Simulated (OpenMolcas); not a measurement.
Single-point calculation of BF (part 2 of 4)

BF (13768-60-0), SMILES [B]F; PBEsol/aug-cc-pVTZ, RKS, PCM solvent dimethylsulfoxide (OpenMolcas 26.06). The geometry comes from this level: GFN2-xTB.

Geometry of the input (Å):
```
B  0.0000  0.0000  0.0000
F  0.0000  0.0000  1.2444
```

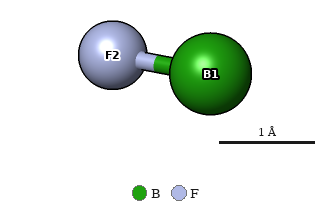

*The input geometry (ball-and-stick view, seen at a tilt; atoms are numbered from 1 in the order of the input).*

The program's output, continued:
```
        1 B1     1s        -0.0009    0.9937   -0.0319    0.0272    0.0000    0.0000   -0.0169    0.0000    0.0000   -0.0123
        2 B1     2s        -0.0026    0.0156    0.1919   -0.4153   -0.0000   -0.0000    0.7274    0.0000    0.0000    0.0260
        3 B1     *s        -0.0003    0.0261    0.0032   -0.0095   -0.0000   -0.0000   -0.0065   -0.0000    0.0000    0.0014
        4 B1     *s         0.0033    0.0407   -0.0299    0.0457    0.0000    0.0000    0.1436    0.0000   -0.0000    0.0004
        5 B1     *s         0.0003   -0.0010    0.0033   -0.0021   -0.0000   -0.0000    0.0441   -0.0000   -0.0000   -0.9780
        6 B1     2px       -0.0000   -0.0000   -0.0000    0.0000   -0.2291    0.2291    0.0000   -0.6659   -0.6661    0.0000
        7 B1     *px        0.0000    0.0000   -0.0000    0.0000    0.0609   -0.0610   -0.0000    0.0220    0.0221    0.0000
        8 B1     *px        0.0000    0.0000   -0.0000   -0.0000    0.0858   -0.0858   -0.0000   -0.0891   -0.0887    0.0000
        9 B1     *px       -0.0000    0.0000    0.0000   -0.0000    0.0006   -0.0006   -0.0000   -0.0923   -0.0923   -0.0000
       10 B1     2py        0.0000    0.0000    0.0000   -0.0000    0.2291    0.2291   -0.0000    0.6659   -0.6661   -0.0000
       11 B1     *py       -0.0000   -0.0000    0.0000   -0.0000   -0.0609   -0.0610    0.0000   -0.0220    0.0221   -0.0000
       12 B1     *py       -0.0000   -0.0000    0.0000    0.0000   -0.0858   -0.0858    0.0000    0.0891   -0.0887   -0.0000
       13 B1     *py        0.0000   -0.0000   -0.0000    0.0000   -0.0006   -0.0006    0.0000    0.0923   -0.0923    0.0000
       14 B1     2pz        0.0003    0.0182    0.2533   -0.4018   -0.0000   -0.0000   -0.5710   -0.0000   -0.0000   -0.2018
       15 B1     *pz       -0.0006    0.0104   -0.0510    0.0635    0.0000    0.0000    0.0564    0.0000   -0.0000    0.0041
       16 B1     *pz        0.0010    0.0084   -0.0730    0.1008    0.0000    0.0000    0.1072    0.0000   -0.0000   -0.3462
       17 B1     *pz       -0.0000   -0.0009   -0.0012    0.0010   -0.0000   -0.0000   -0.0019    0.0000   -0.0000   -0.7087
       18 B1     *d2-      -0.0000   -0.0000   -0.0000    0.0000   -0.0000    0.0000    0.0000   -0.0000   -0.0000    0.0000
       19 B1     *d2-       0.0000    0.0000   -0.0000    0.0000    0.0000    0.0000   -0.0001    0.0000   -0.0000    0.0001
       20 B1     *d2-       0.0000   -0.0000    0.0000   -0.0000    0.0000   -0.0000   -0.0000    0.0000   -0.0000    0.0004
       21 B1     *d1-       0.0000    0.0000    0.0000   -0.0000    0.0199    0.0199    0.0000   -0.0043    0.0043   -0.0000
       22 B1     *d1-      -0.0000   -0.0000    0.0000   -0.0000   -0.0087   -0.0087    0.0000   -0.0202    0.0204   -0.0000
       23 B1     *d1-      -0.0000    0.0000    0.0000    0.0000   -0.0049   -0.0049    0.0000   -0.0197    0.0199   -0.0000
       24 B1     *d0        0.0008    0.0044    0.0276   -0.0283   -0.0000   -0.0000   -0.0310   -0.0000    0.0000    0.0125
       25 B1     *d0        0.0003    0.0053    0.0245   -0.0417    0.0000   -0.0000   -0.0178    0.0000    0.0000    0.0289
       26 B1     *d0        0.0001    0.0014   -0.0016   -0.0035    0.0000    0.0000    0.0037    0.0000    0.0000   -0.0763
       27 B1     *d1+      -0.0000   -0.0000   -0.0000    0.0000   -0.0199    0.0199   -0.0000    0.0043    0.0043    0.0000
       28 B1     *d1+       0.0000    0.0000   -0.0000    0.0000    0.0087   -0.0087   -0.0000    0.0202    0.0204    0.0000
       29 B1     *d1+       0.0000   -0.0000   -0.0000   -0.0000    0.0049   -0.0049   -0.0000    0.0197    0.0199    0.0000
       30 B1     *d2+      -0.0000    0.0000    0.0000   -0.0000   -0.0000    0.0000    0.0000   -0.0000    0.0000    0.0000
       31 B1     *d2+       0.0000   -0.0000    0.0000   -0.0000   -0.0000   -0.0000   -0.0000   -0.0000    0.0000   -0.0000
       32 B1     *d2+      -0.0000   -0.0000    0.0000   -0.0000    0.0000   -0.0000    0.0000   -0.0000    0.0000   -0.0000
       33 B1     *f3-      -0.0000   -0.0000   -0.0000    0.0000    0.0000   -0.0000   -0.0000    0.0000    0.0000   -0.0000
       34 B1     *f3-       0.0000    0.0000   -0.0000    0.0000    0.0000   -0.0000   -0.0000    0.0001    0.0001    0.0000
       35 B1     *f2-      -0.0000   -0.0000   -0.0000    0.0000    0.0000    0.0000   -0.0000    0.0000   -0.0000   -0.0000
       36 B1     *f2-       0.0000    0.0000   -0.0000    0.0000    0.0000    0.0000   -0.0001    0.0000   -0.0000    0.0001
       37 B1     *f1-       0.0000    0.0000    0.0000   -0.0000    0.0063    0.0063    0.0000   -0.0052    0.0052   -0.0000
       38 B1     *f1-      -0.0000   -0.0000    0.0000   -0.0000   -0.0102   -0.0102    0.0000   -0.0000    0.0000   -0.0000
       39 B1     *f0        0.0007    0.0018    0.0111   -0.0101   -0.0000   -0.0000   -0.0055    0.0000    0.0000    0.0111
       40 B1     *f0       -0.0000   -0.0002    0.0029   -0.0119   -0.0000   -0.0000    0.0031   -0.0000    0.0000   -0.0130
       41 B1     *f1+      -0.0000   -0.0000   -0.0000    0.0000   -0.0063    0.0063   -0.0000    0.0052    0.0052    0.0000
       42 B1     *f1+       0.0000    0.0000   -0.0000    0.0000    0.0102   -0.0102   -0.0000    0.0000    0.0000    0.0000
       43 B1     *f2+      -0.0000    0.0000    0.0000   -0.0000   -0.0000   -0.0000   -0.0000   -0.0000    0.0000   -0.0000
       44 B1     *f2+       0.0000   -0.0000    0.0000   -0.0000   -0.0000   -0.0000   -0.0000   -0.0000    0.0000   -0.0000
       45 B1     *f3+      -0.0000   -0.0000   -0.0000    0.0000    0.0000    0.0000   -0.0000    0.0000   -0.0000   -0.0000
       46 B1     *f3+       0.0000    0.0000   -0.0000    0.0000    0.0000    0.0000   -0.0000    0.0001   -0.0001    0.0000
       47 F2     1s         0.9896    0.0013   -0.0123   -0.0028   -0.0000   -0.0000   -0.0074   -0.0000   -0.0000    0.0083
       48 F2     2s        -0.0163    0.0056    0.9100    0.2639    0.0000   -0.0000   -0.1290   -0.0000    0.0000    0.1877
       49 F2     *s         0.0155   -0.0005    0.0046    0.0057    0.0000    0.0000   -0.0021   -0.0000    0.0000    0.0037
       50 F2     *s         0.0107   -0.0257   -0.0709    0.1906    0.0000   -0.0000    0.0212   -0.0000    0.0000    0.0778
       51 F2     *s        -0.0033   -0.0471   -0.0466    0.1239   -0.0000   -0.0000    0.0237   -0.0000    0.0000    0.5638
       52 F2     2px       -0.0000   -0.0000   -0.0000    0.0000   -0.6671    0.6671   -0.0000    0.2794    0.2793   -0.0000
       53 F2     *px        0.0000    0.0000    0.0000   -0.0000    0.0175   -0.0175   -0.0000   -0.0052   -0.0052    0.0000
       54 F2     *px        0.0000    0.0000    0.0000   -0.0000   -0.0107    0.0107    0.0000    0.0228    0.0226   -0.0000
       55 F2     *px       -0.0000    0.0000    0.0000    0.0000   -0.0323    0.0324    0.0000    0.0773    0.0771   -0.0000
       56 F2     2py        0.0000    0.0000    0.0000   -0.0000    0.6671    0.6671    0.0000   -0.2794    0.2793    0.0000
       57 F2     *py       -0.0000   -0.0000   -0.0000    0.0000   -0.0175   -0.0175    0.0000    0.0052   -0.0052   -0.0000
       58 F2     *py       -0.0000   -0.0000   -0.0000    0.0000    0.0107    0.0107   -0.0000   -0.0228    0.0226    0.0000
       59 F2     *py        0.0000   -0.0000   -0.0000   -0.0000    0.0323    0.0324   -0.0000   -0.0773    0.0771    0.0000
       60 F2     2pz       -0.0024   -0.0018   -0.1505    0.8832    0.0000    0.0000    0.2415    0.0000   -0.0000    0.0302
       61 F2     *pz        0.0026    0.0022    0.0051   -0.0331    0.0000    0.0000   -0.0065    0.0000   -0.0000    0.0060
       62 F2     *pz       -0.0012    0.0212    0.0479   -0.0976   -0.0000    0.0000   -0.0458   -0.0000   -0.0000   -0.0363
       63 F2     *pz        0.0005    0.0105    0.0149    0.0042    0.0000    0.0000    0.0100   -0.0000   -0.0000   -0.0255
       64 F2     *d2-      -0.0000   -0.0000   -0.0000   -0.0000   -0.0000    0.0000    0.0000   -0.0000   -0.0000    0.0000
       65 F2     *d2-       0.0000    0.0000   -0.0000    0.0000   -0.0000    0.0000   -0.0000    0.0000   -0.0000    0.0000
       66 F2     *d2-      -0.0000    0.0000   -0.0000   -0.0000   -0.0000    0.0000    0.0000   -0.0000    0.0000   -0.0000
       67 F2     *d1-      -0.0000   -0.0000   -0.0000    0.0000   -0.0030   -0.0030   -0.0000   -0.0022    0.0022    0.0000
       68 F2     *d1-       0.0000    0.0000   -0.0000    0.0000   -0.0120   -0.0120    0.0000   -0.0099    0.0100    0.0000
       69 F2     *d1-      -0.0000    0.0000   -0.0000   -0.0000   -0.0171   -0.0171    0.0000   -0.0126    0.0128   -0.0000
       70 F2     *d0        0.0001    0.0003    0.0025   -0.0059   -0.0000   -0.0000   -0.0013   -0.0000    0.0000   -0.0003
       71 F2     *d0       -0.0005   -0.0019    0.0084   -0.0142   -0.0000   -0.0000    0.0004   -0.0000    0.0000    0.0006
       72 F2     *d0        0.0011   -0.0061    0.0011   -0.0045    0.0000   -0.0000    0.0114    0.0000    0.0000    0.0136
       73 F2     *d1+       0.0000    0.0000    0.0000   -0.0000    0.0030   -0.0030    0.0000    0.0022    0.0022   -0.0000
       74 F2     *d1+      -0.0000   -0.0000    0.0000   -0.0000    0.0120   -0.0120   -0.0000    0.0099    0.0100   -0.0000
       75 F2     *d1+       0.0000   -0.0000    0.0000    0.0000    0.0171   -0.0171   -0.0000    0.0126    0.0128    0.0000
       76 F2     *d2+       0.0000    0.0000    0.0000    0.0000   -0.0000   -0.0000    0.0000   -0.0000    0.0000    0.0000
       77 F2     *d2+       0.0000    0.0000   -0.0000   -0.0000   -0.0000   -0.0000   -0.0000    0.0000    0.0000   -0.0000
       78 F2     *d2+      -0.0000   -0.0000   -0.0000    0.0000   -0.0000    0.0000    0.0000    0.0000   -0.0000    0.0000
       79 F2     *f3-      -0.0000    0.0000    0.0000    0.0000    0.0000    0.0000   -0.0000    0.0000    0.0000    0.0000
       80 F2     *f3-      -0.0000   -0.0000   -0.0000   -0.0000    0.0000   -0.0000    0.0000   -0.0000   -0.0000   -0.0000
       81 F2     *f2-       0.0000    0.0000   -0.0000   -0.0000   -0.0000    0.0000    0.0000   -0.0000    0.0000   -0.0000
       82 F2     *f2-      -0.0000   -0.0000    0.0000    0.0000    0.0000   -0.0000   -0.0000    0.0000   -0.0000    0.0000
       83 F2     *f1-      -0.0000    0.0000   -0.0000   -0.0000    0.0013    0.0013   -0.0000    0.0006   -0.0006   -0.0000
       84 F2     *f1-       0.0000   -0.0000    0.0000   -0.0000    0.0042    0.0042   -0.0000    0.0017   -0.0017    0.0000
       85 F2     *f0        0.0001   -0.0004   -0.0013    0.0022    0.0000    0.0000    0.0012    0.0000   -0.0000    0.0007
       86 F2     *f0       -0.0001    0.0013   -0.0027    0.0031    0.0000    0.0000   -0.0015   -0.0000    0.0000   -0.0033
       87 F2     *f1+       0.0000   -0.0000    0.0000    0.0000   -0.0013    0.0013    0.0000   -0.0006   -0.0006    0.0000
       88 F2     *f1+      -0.0000    0.0000   -0.0000    0.0000   -0.0042    0.0042    0.0000   -0.0017   -0.0017   -0.0000
       89 F2     *f2+       0.0000   -0.0000    0.0000    0.0000   -0.0000   -0.0000    0.0000    0.0000   -0.0000    0.0000
       90 F2     *f2+       0.0000    0.0000   -0.0000   -0.0000    0.0000    0.0000   -0.0000   -0.0000    0.0000   -0.0000
       91 F2     *f3+      -0.0000    0.0000    0.0000    0.0000    0.0000   -0.0000   -0.0000    0.0000   -0.0000    0.0000
       92 F2     *f3+      -0.0000   -0.0000   -0.0000   -0.0000    0.0000    0.0000    0.0000   -0.0000    0.0000   -0.0000

          Orbital           11        12        13        14        15        16        17        18        19        20
          Energy            0.0284    0.0382    0.0383    0.1084    0.1248    0.1302    0.1303    0.1397    0.1398    0.1903
          Occ. No.          0.0000    0.0000    0.0000    0.0000    0.0000    0.0000    0.0000    0.0000    0.0000    0.0000
```

The OpenMolcas run behind this (2 atoms in its input) took 11 s (wall time) on one thread of Arm Neoverse N1. Launch command: `pymolcas job.inp > job.log`. The host was shared with other jobs, which can slow a run.
